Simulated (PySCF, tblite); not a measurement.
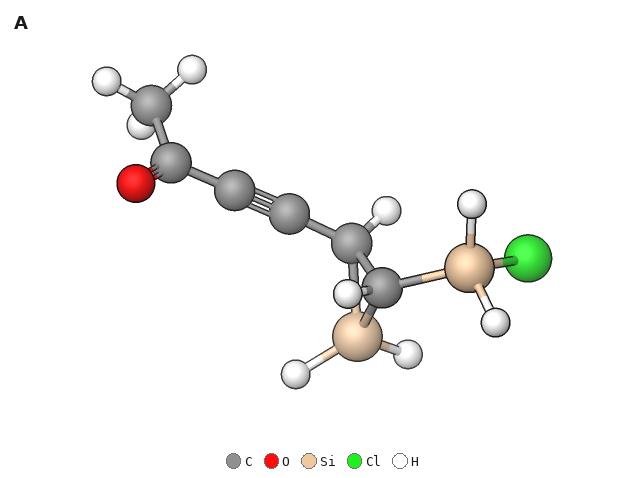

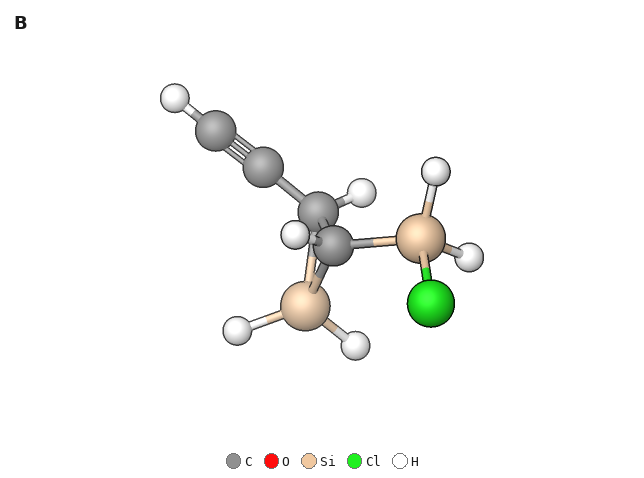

Two related species, optimised with GFN2-xTB; properties computed with PySCF 2.14.0. Both: charge 0, singlet.

### Identify both.

A is C6H9ClOSi2 (CC(=O)C#C[C@@H]1[SiH2][C@H]1[SiH2]Cl), B is C4H7ClSi2 (C#C[C@@H]1[SiH2][C@H]1[SiH2]Cl).

Compare them. With PBE0/pcSseg-1: dipole moment (D), HOMO–LUMO gap (eV), HOMO energy (Kohn–Sham orbital) (eV), shielding of Cl (ppm), Hirshfeld charge of Cl (e), IAO charge of Cl (e). With GFN2-xTB: mean Cl–Si length (Å).

```csv
quantity,A,B
dipole moment (D),2.85,1.57
HOMO–LUMO gap (eV),5.65,6.41
HOMO energy (Kohn–Sham orbital) (eV),−7.11,−6.86
shielding of Cl (ppm),1021.9,996.1
Hirshfeld charge of Cl (e),−0.11,−0.13
IAO charge of Cl (e),−0.32,−0.32
mean Cl–Si length (Å),2.024,2.025
```

Each is one conformer, and GFN2-xTB frequency runs at these geometries show minima.

The geometry is semi-empirical. Around Si such bond lengths and angles can be off by a tenth of an ångström or more and by several degrees, and values that hang on the shape move with them.

Wall times with 14 to 19 atoms in the input: PBE0/pcSseg-1 NMR shielding in PySCF (2 runs), 47 s to 1.7 min each. They ran on one thread of Arm Neoverse N1. Each time covers all that its run computed. The hosts were shared, so the times are rough.
